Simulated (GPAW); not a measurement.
## Ballistic transport through a W chain with one Ti atom in line, from relaxation to T(E)

Aim: the conductance of a W chain with one Ti atom in line after relaxation, and whether geometry, basis or functional moves it most.

Method: GPAW LCAO, PAW setups; relaxation of the junction within the symmetry of its start, lead ends held, in the first sound run; inputs show where later runs differ, in GPAW 26.7.0.

## 1. Set-up

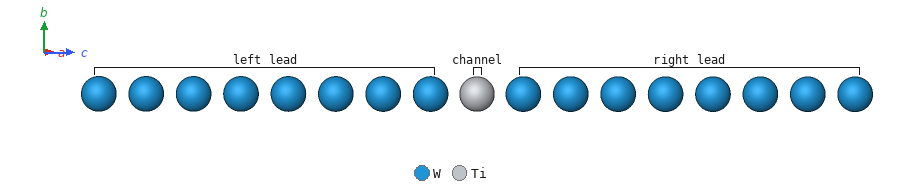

Start, viewed from the side, with the c axis across the page; tungsten blue, titanium light grey.

The cell holds 17 atoms: 16 W and 1 Ti. Cell: a = 9.000 Å, b = 9.000 Å, c = 38.152 Å, α = 90.0°, β = 90.0°, γ = 90.0°. Regions: left lead, 8 atoms (8 W); channel, 1 atom (1 Ti); right lead, 8 atoms (8 W). Vacuum lies along a and b. The structure is stacked along c, and the current runs across the ab planes.

## 2. Relaxation

Transmission follows bond lengths closely, so the atoms between the held lead ends are relaxed first, within whatever symmetry the start has.

Contents of run.py:

```python
import json
from ase import Atoms
from ase.constraints import FixAtoms
from ase.optimize import BFGS
from gpaw import GPAW, FermiDirac

device = Atoms(
    ['W', 'W', 'W', 'W', 'W', 'W', 'W', 'W', 'Ti', 'W', 'W', 'W', 'W', 'W', 'W', 'W', 'W'],
    positions=[
        [4.50000, 4.50000, 1.12500],
        [4.50000, 4.50000, 3.37500],
        [4.50000, 4.50000, 5.62500],
        [4.50000, 4.50000, 7.87500],
        [4.50000, 4.50000, 10.12500],
        [4.50000, 4.50000, 12.37500],
        [4.50000, 4.50000, 14.62500],
        [4.50000, 4.50000, 16.87500],
        [4.50000, 4.50000, 19.07620],
        [4.50000, 4.50000, 21.27740],
        [4.50000, 4.50000, 23.52740],
        [4.50000, 4.50000, 25.77740],
        [4.50000, 4.50000, 28.02740],
        [4.50000, 4.50000, 30.27740],
        [4.50000, 4.50000, 32.52740],
        [4.50000, 4.50000, 34.77740],
        [4.50000, 4.50000, 37.02740]],
    cell=[[9.0, 0.0, 0.0], [0.0, 9.0, 0.0], [0.0, 0.0, 38.1524]],
    pbc=True)

device.set_constraint(FixAtoms([0, 1, 2, 3, 4, 5, 6, 10, 11, 12, 13, 14, 15, 16]))
device.calc = GPAW(mode='lcao', basis='dzp', xc='PBE', h=0.18,
                   kpts={'size': (1, 1, 2), 'gamma': True},
                   symmetry={'tolerance': 1e-3, 'extra_ids': [1, 1, 1, 1, 1, 1, 1, 0, 0, 0, 1, 1, 1, 1, 1, 1, 1]},
                   occupations=FermiDirac(0.1), maxiter=250,
                   mixer=dict(beta=0.1, nmaxold=8, weight=100.0),
                   convergence=dict(density=0.0001), txt='relax.txt')
path = []
opt = BFGS(device, maxstep=0.15)
opt.attach(lambda: path.append((device.get_potential_energy(), device.positions.tolist(), device.get_forces().tolist())))
relaxed = bool(opt.run(fmax=0.05, steps=50))
json.dump(dict(relaxed=relaxed, path=path, positions=device.positions.tolist(), moments=device.get_magnetic_moments().tolist(),
               forces=device.get_forces(apply_constraint=False).tolist()), open('result.json', 'w'))
```

Command:

```
$ OMP_NUM_THREADS=1 OPENBLAS_NUM_THREADS=1 python run.py
```

Output:

```text
Step          Energy          fmax
BFGS:    0      -87.596799        0.609955
BFGS:    1      -87.605684        0.401140
BFGS:    2      -87.612361        0.012203
```

It took 5.9 min on 1 thread of Arm Neoverse V2, shared host; peak memory 2 GiB.

Step by step:

```
step  energy less that of the first step (eV)  largest force (eV/Å)
   1                                   0.0000                0.6100
   2                                  -0.0098                0.4011
   3                                  -0.0183                0.0122
```

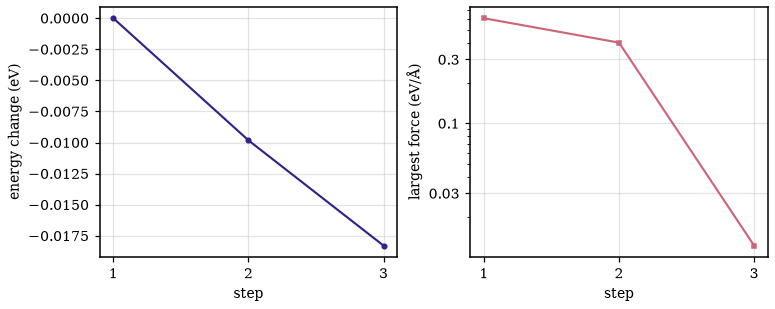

Energy and largest force along the relaxation.

The atoms that moved most (Å):

```
atom     dx     dy      dz  length
 W10  0.000  0.000   0.025   0.025
  W8  0.000  0.000  -0.025   0.025
```

Final coordinates:

```cif
data_structure
_symmetry_space_group_name_H-M 'P 1'
_symmetry_Int_Tables_number 1
_cell_length_a 9.0000
_cell_length_b 9.0000
_cell_length_c 38.1524
_cell_angle_alpha 90.000
_cell_angle_beta 90.000
_cell_angle_gamma 90.000
_cell_volume 3090.34
loop_
_atom_site_label
_atom_site_type_symbol
_atom_site_fract_x
_atom_site_fract_y
_atom_site_fract_z
_atom_site_occupancy
W1 W 0.50000 0.50000 0.02949 1
W2 W 0.50000 0.50000 0.08846 1
W3 W 0.50000 0.50000 0.14744 1
W4 W 0.50000 0.50000 0.20641 1
W5 W 0.50000 0.50000 0.26538 1
W6 W 0.50000 0.50000 0.32436 1
W7 W 0.50000 0.50000 0.38333 1
W8 W 0.50000 0.50000 0.44164 1
Ti9 Ti 0.50000 0.50000 0.50000 1
W10 W 0.50000 0.50000 0.55836 1
W11 W 0.50000 0.50000 0.61667 1
W12 W 0.50000 0.50000 0.67564 1
W13 W 0.50000 0.50000 0.73462 1
W14 W 0.50000 0.50000 0.79359 1
W15 W 0.50000 0.50000 0.85256 1
W16 W 0.50000 0.50000 0.91154 1
W17 W 0.50000 0.50000 0.97051 1
```

The relaxation lowered the energy of the cell by 0.0183 eV (energies extrapolated to zero smearing; the optimiser's log prints free energies). The largest force left on a free atom is 0.012 eV/Å.

## 3. GPAW, dzp

The script solves lead and junction separately, takes H and S in the orbital basis, and joins semi-infinite leads through their self-energies; the dzp basis is the working standard.

This step: GPAW LCAO, PAW setups; Landauer transmission from Green's functions with principal layers (ASE), zero bias (GPAW 26.7.0).

Contents of run.py:

```python
import json
import numpy as np
from ase import Atoms
from ase.transport.calculators import TransportCalculator
from gpaw import GPAW, FermiDirac
from gpaw.lcao.tools import get_lcao_hamiltonian
from scipy.linalg import eigh

# The junction with lead layers at both ends, along the third cell vector
device = Atoms(
    ['W', 'W', 'W', 'W', 'W', 'W', 'W', 'W', 'Ti', 'W', 'W', 'W', 'W', 'W', 'W', 'W', 'W'],
    positions=[
        [4.50000, 4.50000, 1.12500],
        [4.50000, 4.50000, 3.37500],
        [4.50000, 4.50000, 5.62500],
        [4.50000, 4.50000, 7.87500],
        [4.50000, 4.50000, 10.12500],
        [4.50000, 4.50000, 12.37500],
        [4.50000, 4.50000, 14.62500],
        [4.50000, 4.50000, 16.84955],
        [4.50000, 4.50000, 19.07620],
        [4.50000, 4.50000, 21.30285],
        [4.50000, 4.50000, 23.52740],
        [4.50000, 4.50000, 25.77740],
        [4.50000, 4.50000, 28.02740],
        [4.50000, 4.50000, 30.27740],
        [4.50000, 4.50000, 32.52740],
        [4.50000, 4.50000, 34.77740],
        [4.50000, 4.50000, 37.02740]],
    cell=[[9.0, 0.0, 0.0], [0.0, 9.0, 0.0], [0.0, 0.0, 38.1524]],
    pbc=True)

# One principal layer of the lead: the first 5 atoms of the device
lead = Atoms(
    ['W', 'W', 'W', 'W', 'W'],
    positions=[
        [4.50000, 4.50000, 1.12500],
        [4.50000, 4.50000, 3.37500],
        [4.50000, 4.50000, 5.62500],
        [4.50000, 4.50000, 7.87500],
        [4.50000, 4.50000, 10.12500]],
    cell=[[9.0, 0.0, 0.0], [0.0, 9.0, 0.0], [0.0, 0.0, 11.25]],
    pbc=True)

settings = dict(mode='lcao', basis='dzp', xc='PBE', h=0.2,
                occupations=FermiDirac(0.1), maxiter=250,
                mixer=dict(beta=0.1, nmaxold=8, weight=100.0),
                convergence=dict(density=0.0001))
energies = np.arange(-2, 2 + 1e-9, 0.025)
eta = 0.0001
n1, n2 = 1, 1
# k and -k transmit alike, so half of the mesh across the current serves
mesh = [(i, j) for i in range(n1) for j in range(n2) if (i, j) <= (-i % n1, -j % n2)]
weights = np.array([1 if (i, j) == (-i % n1, -j % n2) else 2 for i, j in mesh]) / (n1 * n2)


def ground_state(atoms, size, txt):
    atoms.calc = GPAW(kpts={'size': size, 'gamma': True}, symmetry={'tolerance': 1e-3}, txt=txt, **settings)
    atoms.get_potential_energy()
    return atoms.calc.get_fermi_level()


def blocks(atoms, fermi, points, nz, cells):
    """H - E_F S and S between cell 0 and the cells above it, at each point across the current."""
    kz = np.arange(nz) / nz
    calc = atoms.calc.fixed_density(kpts=[(*k, z) for k in points for z in kz], symmetry='off', txt=None)
    H, S = get_lcao_hamiltonian(calc)
    H = (H - fermi * S).reshape(len(H), len(points), nz, *S.shape[1:])
    S = S.reshape(H.shape[1:])
    phases = [np.exp(-2j * np.pi * kz * R) / nz for R in cells]
    return [(np.einsum('skzij,z->ksij', H, p), np.einsum('kzij,z->kij', S, p)) for p in phases]


def pair(a, b):
    return np.block([[a, b], [b.T.conj(), a]])


def count_channels(h, s, cells, nk=240):
    """Half the number of times that the lead's bands cross each energy, unfolded to its shortest repeat."""
    b = len(h) // cells
    bands = []
    for k in (np.arange(nk + 1) + 0.5) / nk:
        hk, sk = h[:b, :b].copy(), s[:b, :b].copy()
        for R in range(1, cells):
            phase, block = np.exp(2j * np.pi * k * R), slice(R * b, (R + 1) * b)
            hk += h[:b, block] * phase + (h[:b, block] * phase).T.conj()
            sk += s[:b, block] * phase + (s[:b, block] * phase).T.conj()
        w, u = eigh(sk)
        x = u[:, w > 1e-5] / w[w > 1e-5]**0.5  # drop near-dependent combinations
        bands.append(np.r_[eigh(x.T.conj() @ hk @ x, eigvals_only=True), [1e9] * (w <= 1e-5).sum()])
    below = np.array(bands)[:, :, None] < energies
    return (below[1:] != below[:-1]).sum((0, 1)) / 2


fermi_lead = ground_state(lead, (1, 1, 10), 'lead.txt')
fermi_device = ground_state(device, (1, 1, 2), 'device.txt')
T, channels, eigen, tail, misfit, shifts = [], [], [], 0.0, 0.0, []
for first in range(0, len(mesh), 384):
    points = [(i / n1, j / n2) for i, j in mesh[first:first + 384]]
    (H0k, S0k), (H1k, S1k), (H2k, _) = blocks(lead, fermi_lead, points, 5, range(3))
    [(Hk, Sk)] = blocks(device, fermi_device, points, 2, [0])
    tail = max(tail, abs(H2k).max())
    for H0, S0, H1, S1, H, S in zip(H0k, S0k, H1k, S1k, Hk, Sk):
        n = len(S0)
        # Shift the lead onto the potential of the device's first layer
        shift = ((H[:, 0, 0] - H0[:, 0, 0]) / S0[0, 0]).real.mean()
        shifts.append(shift)
        misfit = max(misfit, abs(H[:, :n, :n] - H0 - shift * S0).max())
        Tk, Ck, Ek = [], [], []
        for s in range(len(H)):
            t = s % len(H0)  # a lead without moments serves both spins
            h1, s1 = pair(H0[t] + shift * S0, H1[t] + shift * S1), pair(S0, S1)
            leads = dict(h1=h1, s1=s1, energies=energies, eta=eta, eta1=eta, eta2=eta)
            calc = TransportCalculator(h=H[s], s=S, eigenchannels=3, **leads)
            Tk.append(calc.get_transmission())
            Ek.append(np.sort(calc.eigenchannels_ne, axis=0)[::-1])
            Ck.append(count_channels(h1, s1, 10))
        T.append(Tk)
        channels.append(Ck)
        eigen.append(Ek)
T, channels = np.array(T), np.array(channels)
mean, open_channels = np.einsum('kse,k->se', T, weights), np.einsum('kse,k->se', channels, weights)

print(f'basis functions: device {len(S)}, principal layer {n}')
print(f'Fermi level: lead {fermi_lead:.4f} eV, device {fermi_device:.4f} eV; lead shifted by {np.mean(shifts):.4f} eV')
print(f'largest coupling past the next layer {tail:.2e} eV, largest misfit of the first layer {misfit:.3f} eV')
print('  E-E_F (eV)   ' + 'T (one spin)  channels')
for e, t, c in zip(energies, mean.T, open_channels.T):
    print(f'{e:10.3f}  ', *[f'{x:11.4e}' for x in t], *[f'{x:9.4f}' for x in c])

kT = 8.617333e-5 * 300
fine = np.linspace(energies[0], energies[-1], 4001)
both = np.exp(np.interp(fine, energies, np.log(np.maximum(mean.sum(0) * 2 / len(mean), 1e-30))))
fermi = lambda mu: 1 / (1 + np.exp(np.clip((fine - mu) / kT, -200, 200)))
slope = fermi(0) * (1 - fermi(0)) / kT
G = np.trapezoid(both * slope, fine) / 2
seebeck = -np.trapezoid(both * slope * fine, fine) / (2 * G * 300) * 1e6
print(f'conductance at 300 K: {G:.5g} G0 a cell; thermopower {seebeck:.4g} uV/K')
bias = [0.1, 0.2, 0.5, 1.0, 1.5, 2.0]
current = [38.74 * np.trapezoid(both * (fermi(V / 2) - fermi(-V / 2)), fine) for V in bias]
for V, I in zip(bias, current):
    print(f'current from the zero-bias T(E) at {V} V: {I:.5g} uA')
zero = abs(energies).argmin()
json.dump(dict(energies=energies.tolist(), T=mean.tolist(), channels=open_channels.tolist(), G=G, seebeck=seebeck,
               bias=bias, current=current, tail=tail, misfit=misfit, shift=np.mean(shifts), n_device=len(S), n_lead=n,
               fermi=[fermi_lead, fermi_device], energy=device.get_potential_energy(),
               moments=device.get_magnetic_moments().tolist(), mesh=mesh, weights=weights.tolist(),
               T_k=T[:, :, zero].tolist(), eigen=np.array(eigen[0]).tolist()), open('result.json', 'w'))
```

Output:

```text
basis functions: device 493, principal layer 145
Fermi level: lead -2.6609 eV, device -2.6095 eV; lead shifted by 0.0066 eV
largest coupling past the next layer 7.88e-06 eV, largest misfit of the first layer 0.029 eV
  E-E_F (eV)   T (one spin)  [channel counts left out]
    -2.000    2.3122e+00
    -1.975    2.3412e+00
    -1.950    2.3679e+00
    -1.925    2.3925e+00
    -1.900    2.4151e+00
    -1.875    2.4361e+00
    -1.850    2.4557e+00
    -1.825    2.4744e+00
    -1.800    2.4924e+00
    -1.775    2.5100e+00
    -1.750    2.5272e+00
    -1.725    2.5461e+00
    -1.700    2.5624e+00
    -1.675    2.5807e+00
    -1.650    2.5968e+00
    -1.625    2.6136e+00
[...]
1.825    2.5648e+00
     1.850    2.0982e+00
     1.875    1.7330e+00
     1.900    1.7358e+00
     1.925    1.7385e+00
     1.950    1.7411e+00
     1.975    1.7432e+00
     2.000    1.7443e+00
conductance at 300 K: 4.5952 G0 a cell; thermopower -1.842 uV/K
current from the zero-bias T(E) at 0.1 V: 35.573 uA
current from the zero-bias T(E) at 0.2 V: 70.973 uA
current from the zero-bias T(E) at 0.5 V: 175.16 uA
current from the zero-bias T(E) at 1.0 V: 341.87 uA
current from the zero-bias T(E) at 1.5 V: 502.21 uA
current from the zero-bias T(E) at 2.0 V: 661.82 uA
```

The job ended after 3.8 min (1 thread; peak memory 1.5 GiB).

This step gave:

```
conductance                                    : 4.595 G₀
largest coupling past the next principal layer : 7.88e-6 eV
largest misfit of the first principal layer    : 0.02891 eV
shift that aligns the lead                     : 0.006607 eV
basis functions of the junction                : 493
basis functions of a principal layer           : 145
transmission at the Fermi level (one spin)     : 4.607
```

One spin. The transmission, zone mean by energy, zero at the Fermi level:

```
energy (eV)  transmission, zone mean
     -2.000                     2.31
     -1.800                     2.49
     -1.600                     2.63
     -1.400                     2.75
     -1.200                     2.84
     -1.000                     2.95
     -0.800                     3.07
     -0.600                     3.50
     -0.400                     3.86
     -0.200                     4.24
      0.000                     4.61
      0.200                     4.67
      0.400                     4.69
      0.600                     4.83
      0.800                     5.11
      1.000                     5.35
      1.100                     5.38
      1.200                     5.35
      1.400                     5.01
      1.600                     3.59
      1.800                     2.94
      2.000                     1.74
```

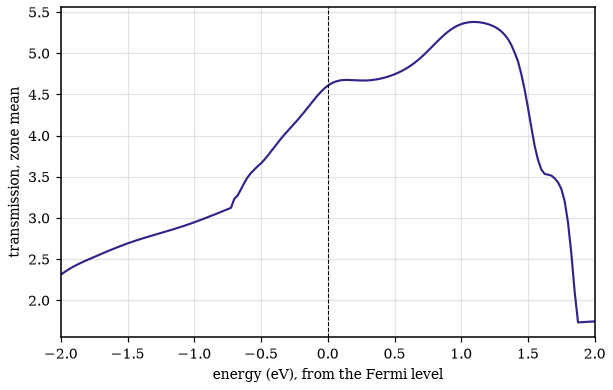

Transmission, zone mean against energy.

Not self-consistent under bias; the bias window is split evenly. Table of current through one cell, from the zero-bias transmission by bias:

```
bias (V)  current through one cell, from the zero-bias transmission (mA)
   0.100                                                          0.0356
   0.200                                                          0.0710
   0.500                                                           0.175
   1.000                                                           0.342
   1.500                                                           0.502
   2.000                                                           0.662
```

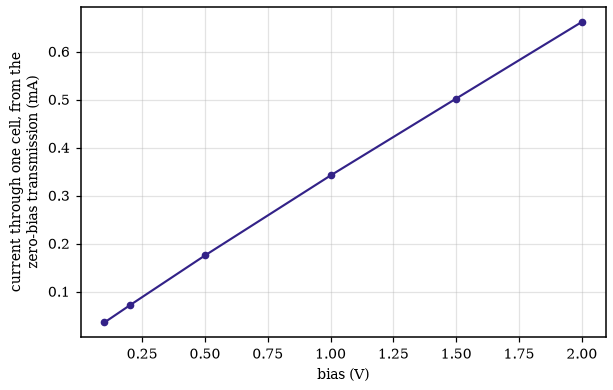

Current through one cell, from the zero-bias transmission, plotted against bias.

Table of transmission of the three most open eigenchannels by energy, zero at the Fermi level:

```
energy (eV)  channel 1  channel 2  channel 3
    -2.0000      0.801      0.531      0.531
    -1.7500      0.816      0.598      0.598
    -1.5000      0.820      0.653      0.653
    -1.2500      0.834      0.698      0.698
    -1.0000      0.859      0.740      0.740
    -0.7500      0.882      0.787      0.787
    -0.5000      0.899      0.837      0.837
    -0.2500      0.911      0.884      0.884
     0.0000      0.921      0.919      0.919
     0.2500      0.938      0.938      0.931
     0.5000      0.943      0.943      0.943
     0.7500      0.956      0.937      0.937
     1.0000      0.968      0.917      0.917
     1.2500      0.978      0.930      0.928
     1.5000      0.986      0.935      0.932
     1.7500      0.991      0.817      0.810
     2.0000      0.994      0.737     0.0130
```

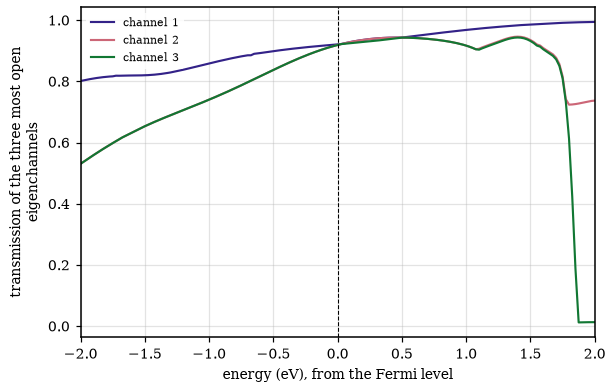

Transmission of the three most open eigenchannels, plotted against energy.

Couplings past the next layer reach 7.9e-6 eV, small enough to drop; the matrix elements of the cell's first layer differ from the bulk lead's by up to 0.029 eV. That layer keeps its own values in the calculation, and only beyond it is the lead taken as perfect. The Fermi levels of lead and junction count from different zeros of potential, one for each periodic cell; with both set to zero, the small remaining shift is what aligns them. Without spin-orbit coupling, which is large for these atoms, channel counts and T are those of the scalar-relativistic bands. By hand: G = 4.595 × 77.48 μS = 356 μS, a resistance of 2.81 kΩ; at 0.1 V a linear junction would pass 35.6 μA, and the integral over the bias window gives 35.6 μA.

(Part 1 of 3 ends here.)

[Logs are printed without paths, hosts, clocks, repeated set-up lines and the standing remarks that a program may print on its own settings, such as how far it seeks lower states.]

[Hosts, paths, dates, database ids (printed as entryN), source tags and the programs' standing remarks are cut or masked in the printed files.]
